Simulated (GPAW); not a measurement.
# Magnetic state of Fe5 on W4 001 from several starts, part 2 of 2

Aim: find out whether Fe5 on W4 001 carries moments, and which collinear order costs least.

GPAW 26.7.0; PBE; plane waves with GPAW's PAW setups, scalar-relativistic.

So far. Step 2 (Order 1, typed as ferro +++++): After 75 cycles the largest moment stands at 2.83 μB.

## Step 3: Start 2: ferri ++++-

Reversing part of the moments tests the sign of the couplings between them.

Contents of order2.py:

```python
import json
import numpy as np
from ase import Atoms
from ase.parallel import paropen, parprint
from gpaw import GPAW

atoms = Atoms(['W', 'W', 'W', 'W', 'Fe', 'Fe', 'Fe', 'Fe', 'Fe'],
    cell=[[3.165, 0.0, 0.0],
         [0.0, 3.165, 0.0],
         [0.0, 0.0, 22.83883]],
    scaled_positions=[[0.0, 0.0, 0.26271],
         [0.5, 0.5, 0.33199],
         [0.0, 0.0, 0.401271],
         [0.5, 0.5, 0.470551],
         [0.0, 0.0, 0.530979],
         [0.5, 0.5, 0.582557],
         [0.0, 0.0, 0.634134],
         [0.5, 0.5, 0.685712],
         [0.0, 0.0, 0.73729]],
    pbc=True,
    magmoms=[0.0, 0.0, 0.0, 0.0, 2.6, 2.6, 2.6, 2.6, -2.6])
atoms.calc = GPAW(mode={'name': 'pw', 'ecut': 450},
    xc='PBE',
    kpts={'size': (18, 18, 1), 'gamma': True},
    occupations={'name': 'fermi-dirac', 'width': 0.05},
    convergence={'density': 1e-05, 'energy': 1e-05},
    maxiter=200,
    mixer={'name': 'pulay', 'beta': 0.03, 'nmaxold': 8, 'weight': 100},
    symmetry={'tolerance': 1e-4},
    txt='order2.txt')
e = atoms.get_potential_energy(force_consistent=True)
res = {'free_energy': e, 'energy_sigma0': atoms.get_potential_energy(), 'fermi_energy': atoms.calc.get_fermi_level()}
res['moments'] = atoms.get_magnetic_moments().tolist()
res['total'] = atoms.get_magnetic_moment()
parprint('site moments (muB):', np.round(res['moments'], 3))
parprint(f"total moment: {res['total']:.3f} muB")
parprint(f'free energy: {e:.6f} eV')
atoms.calc.write('order2.gpw')
with paropen('results.json', 'w') as f:
    json.dump(res, f)
```

Launch:

```
> OMP_NUM_THREADS=1 mpirun -n 4 gpaw python order2.py > order2.log
```

Numbers of over 12 decimals in the logs are rounded to 6 here.

What it wrote:

```text
site moments (muB): [ 0.169 -0.027  0.018 -0.2    1.763  2.273  2.042  1.499 -2.974]
total moment: 4.391 muB
free energy: -85.536896 eV

--- order2.txt ---
Input parameters:
  mode=PW(ecut=450),
  convergence={'density': 1e-05, 'energy': 1e-05},
  kpts=MonkhorstPack(size=(18, 18, 1), gamma=True),
  maxiter=200,
  mixer=Pulay(name='pulay', nmaxold=8, beta=0.03, weight=100, sigma=0.015, g_ss=None),
  occupations=Occupations(name='fermi-dirac', width=0.05),
  symmetry=Symmetry(tolerance=0.0001),
  xc=XC(name='PBE')

Diagonalizing LCAO Hamiltonian
Converting LCAO to pw mode
   .-------.
  /|       |
 * |       |
 | |       |
 | |       |
 | |       |
 | |       |
 | |       |
 | |       |
 Fe|       |
 | |  Fe   |
 | |       |
 Fe|       |
 | |  Fe   |
 | |       |
 Fe|       |
 | |  W    |
 | |       |
 | |       |
 W |       |
 | |  W    |
 | |       |
 | |       |
 W |       |
 | |       |
 | |       |
 | |       |
 | |       |
 | .-------.
 |/       /
 *-------*

Atoms  # Å, Bohr magnetons
|   | symbol |        x |        y |         z |    initial magnetic moments |
|---|--------|----------|----------|-----------|-----------------------------|
| 0 |      W | 0.000000 | 0.000000 |  5.999989 | ( 0.0000,  0.0000,  0.0000) |
| 1 |      W | 1.582500 | 1.582500 |  7.582263 | ( 0.0000,  0.0000,  0.0000) |
| 2 |      W | 0.000000 | 0.000000 |  9.164560 | ( 0.0000,  0.0000,  0.0000) |
| 3 |      W | 1.582500 | 1.582500 | 10.746834 | ( 0.0000,  0.0000,  0.0000) |
| 4 |     Fe | 0.000000 | 0.000000 | 12.126939 | ( 0.0000,  0.0000,  2.6000) |
| 5 |     Fe | 1.582500 | 1.582500 | 13.304920 | ( 0.0000,  0.0000,  2.6000) |
| 6 |     Fe | 0.000000 | 0.000000 | 14.482879 | ( 0.0000,  0.0000,  2.6000) |
| 7 |     Fe | 1.582500 | 1.582500 | 15.660860 | ( 0.0000,  0.0000,  2.6000) |
| 8 |     Fe | 0.000000 | 0.000000 | 16.838841 | ( 0.0000,  0.0000, -2.6000) |

Unit cell  # Å
| periodic |        x |        y |         z |   lengths |    angles |
|----------|----------|----------|-----------|-----------|-----------|
|      yes | 3.165000 | 0.000000 |  0.000000 |  3.165000 | 90.000000 |
|      yes | 0.000000 | 3.165000 |  0.000000 |  3.165000 | 90.000000 |
|      yes | 0.000000 | 0.000000 | 22.838830 | 22.838830 | 90.000000 |

Number of symmetries: 8

BZ-sampling:
  Number of BZ points: 324
  Number of IBZ points: 55

  Monkhorst-Pack size: [18, 18, 1]
  Monkhorst-Pack shift: [0.027778, 0.027778, 0.0]

Plane wave coefficients: 5023
Cutoff: 450.000000 eV

Spin-components: 2 (collinear spins)
Bands:           67
Projectors:      54
Spin-degeneracy: 1
Datatype:        complex128

Parallelization:
  kpt:    4
  domain: 1
  band:   1

Density:
  Valence electrons: 96.0
  Components: 2
  Grid points: [ 16  16 112]
  Charge: 0.0  # |e|

Potential:
  Grid points: [ 16  16 112]

[... setups left out ...]
Reference energy: -1928183.959620  # eV

eigensolver:
  PPCG
  Converge bands: occupied
  niter=2

density mixing:
  Pulay-Mixer
  Linear mixing parameters: 0.03
  Old densities: 8
  Fourier metric: weight=100, sigma=0.015

occupation numbers:
  Fermi-Dirac:
    width: 0.0500  # eV

poisson solver:
  ecut: 3600.000000  # eV

xc functional:
  name: PBE with 2 nearest neighbor stencil

convergence criteria:
- Maximum integral of absolute [dens]ity change: 1e-05 electrons / valence electron
- Maximum [total energy] change in last 3 cyles: 1e-05 eV / valence electron
- Maximum integral of absolute [eigenst]ate change: 4e-08 eV^2 / valence electron
maximum number of iterations: 200

SCF iterations
|iter     |      energy | eigst |  dens |  magmom |
|---------|-------------|-------|-------|---------|
|iter:   1|       0s |  -95.290693 | +0.26 |       |  +7.8113|
|iter:   2|      12s | -129.489569 | +0.21 | -0.75 |  +7.6718|
|iter:   3|      24s |  -87.527245 | -0.76 | -0.49 |  +7.6401|
|iter:   4|      36s |  -86.852294 | -2.01 | -0.97 |  +7.6223|
|iter:   5|      48s |  -86.656602 | -2.86 | -1.07 |  +7.5968|
|iter:   6|      60s |  -85.972306 | -1.95 | -1.09 |  +7.4595|
|iter:   7|      72s |  -85.542718 | -1.83 | -1.14 |  +7.2730|
|iter:   8|      84s |  -85.324061 | -2.30 | -1.19 |  +7.1709|
|iter:   9|      96s |  -85.239721 | -2.41 | -1.26 |  +6.9951|
|iter:  10|     108s |  -85.205633 | -2.38 | -1.32 |  +6.7961|
[... 60 iterations left out ...]
|iter:  71|     793s |  -85.491148c| -8.14c| -4.40 |  +4.3894|
|iter:  72|     799s |  -85.491150c| -8.18c| -4.44 |  +4.3894|
|iter:  73|     804s |  -85.491153c| -7.99c| -4.47 |  +4.3892|
|iter:  74|     810s |  -85.491159c| -7.72c| -4.53 |  +4.3894|
|iter:  75|     816s |  -85.491161c| -8.04c| -4.67 |  +4.3898|
|iter:  76|     821s |  -85.491163c| -8.19c| -4.71 |  +4.3902|
|iter:  77|     827s |  -85.491165c| -8.53c| -4.78 |  +4.3905|
|iter:  78|     832s |  -85.491166c| -8.48c| -4.82 |  +4.3909|
|iter:  79|     838s |  -85.491169c| -8.30c| -4.89 |  +4.3913|
|iter:  80|     844s |  -85.491171c| -8.60c| -5.01c|  +4.3915|

Converged in 80 steps
Energy contributions relative to reference atoms: (reference = -1928183.959620)

Energy contributions:
  Kinetic:          35.405170
  Coulomb:         -39.145572
  Zero:              0.672269
  External:          0.000000
  Xc:              -82.377313
  Entropy:          -0.091451
  Spinorbit:         0.000000
  ----------------------------
  Free energy:     -85.536896
  Extrapolated:    -85.491171

dipole moment: (-46.839566, -46.839566, 0.059124)  # |e|*Ang

Total magnetic moment: (0.000000, 0.000000, 4.391479)

Local magnetic moments
|        x |        y |         z |
|----------|----------|-----------|
| 0.000000 | 0.000000 |  0.169038 |  # W    0
| 0.000000 | 0.000000 | -0.026844 |  # W    1
| 0.000000 | 0.000000 |  0.017708 |  # W    2
| 0.000000 | 0.000000 | -0.200050 |  # W    3
| 0.000000 | 0.000000 |  1.763178 |  # Fe   4
| 0.000000 | 0.000000 |  2.273266 |  # Fe   5
| 0.000000 | 0.000000 |  2.042040 |  # Fe   6
| 0.000000 | 0.000000 |  1.498924 |  # Fe   7
| 0.000000 | 0.000000 | -2.973742 |  # Fe   8

Fermi level: 4.767
Eigenvalues  # (at kpt = [-0.000, -0.000, 0.000])
| band index |      eig [eV] | occ [0-1] |      eig [eV] | occ [0-1] |
|------------|---------------|-----------|---------------|-----------|
|          0 |       -69.006 |     1.000 |       -69.027 |     1.000 |
|        ... |               |           |               |           |
|         42 |         3.642 |     1.000 |         4.260 |     1.000 |
|         43 |         3.862 |     1.000 |         4.489 |     0.996 |
|         44 |         3.862 |     1.000 |         4.501 |     0.995 |
|         45 |         4.189 |     1.000 |         4.501 |     0.995 |
|         46 |         4.330 |     1.000 |         4.573 |     0.980 |
|         47 |         4.419 |     0.999 |         4.818 |     0.264 |
|         48 |         4.472 |     0.997 |         4.924 |     0.041 |
|         49 |         4.472 |     0.997 |         4.924 |     0.041 |
|         50 |         4.491 |     0.996 |         5.340 |     0.000 |
|         51 |         4.592 |     0.971 |         5.354 |     0.000 |
|         52 |         4.979 |     0.014 |         5.367 |     0.000 |
|         53 |         5.281 |     0.000 |         5.367 |     0.000 |
|         54 |         5.281 |     0.000 |         6.028 |     0.000 |
|         55 |         5.380 |     0.000 |         6.237 |     0.000 |
|         56 |         5.573 |     0.000 |         6.287 |     0.000 |
|        ... |               |           |               |           |
|         66 |         8.392 |     0.000 |         9.462 |     0.000 |

No gap
No difference between direct/indirect transitions
```

Elapsed: 14 min, on 4 MPI ranks of Arm Neoverse V2, shared host; peak memory 1.6 GiB; 58 min of CPU time.

Spin moment in the augmentation sphere by atom:

```
atom  spin moment in the augmentation sphere (μB)
  W1                                         0.17
  W2                                        -0.03
  W3                                         0.02
  W4                                        -0.20
 Fe5                                         1.76
 Fe6                                         2.27
 Fe7                                         2.04
 Fe8                                         1.50
 Fe9                                        -2.97
```

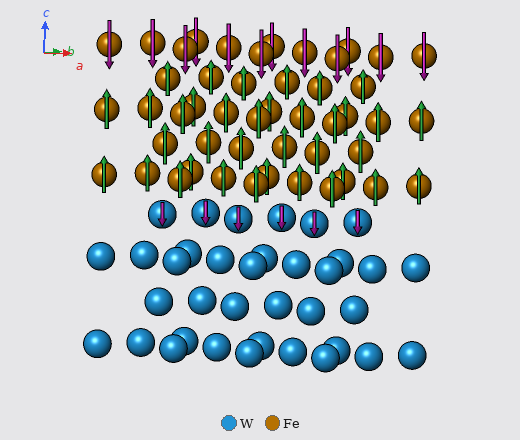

Spin moment in the augmentation sphere as arrows, the longest 2.97 μB. Up and down stand for the sign. Arrows give size and sign along the axis of quantisation, drawn up and down the page. Each arrow also spans its atom, so small moments look longer than they are. The two directions have two colours. 3×2×1 cells are drawn. Some periodic images of atoms are drawn too.

Numbers from this step:

```yaml
magnetization: 4.391 μB
final_state: ferrimagnetic
```

It lies 86.6 meV a seeded atom over the first start, and its largest moment is 2.97 μB against 2.83 μB.

## Step 4: The states side by side

These are free energies at a smearing of 0.05 eV, so its entropy term is in the differences. They are divided by the number of seeded atoms, so that cells of unlike size compare.

Orders:

```
      start    final state  typed order kept  energy over the lowest (meV a seeded atom)  largest site moment (μB)  net moment (μB a primitive cell)  mesh matched  CPU time (s)
ferro +++++  ferromagnetic               yes                                           0                     2.834                             11.18           yes          3403
ferri ++++-  ferrimagnetic               yes                                       86.57                     2.974                             4.391           yes          3459
```

## Step 5: What came out

| Item | Value |
| --- | --- |
| lowest state found | ferromagnetic (typed ferro +++++) |
| largest site moment | 2.83 μB |
| next state | ferrimagnetic, 86.6 meV a seeded atom higher |

In words: The lowest state found is ferromagnetic, reached from the start ferro +++++, with moments up to 2.83 μB. The next state costs 87 meV a seeded atom. This is the lowest of 2 finished starts, no proof of the ground state.

[Logs and program files are shortened in this print: banners, set-up blocks, solver, clock and traceback lines can be left out without a mark of their own.]

[Logs are printed without paths, hosts, clocks, repeated set-up lines and the standing remarks that a program may print on its own settings, such as how far it seeks lower states.]

[Hosts, paths, dates, database ids (printed as entryN), source tags and the programs' standing remarks are cut or masked in the printed files.]

[Where a cell is said to come from a database of computed structures, the database is the Materials Project.]
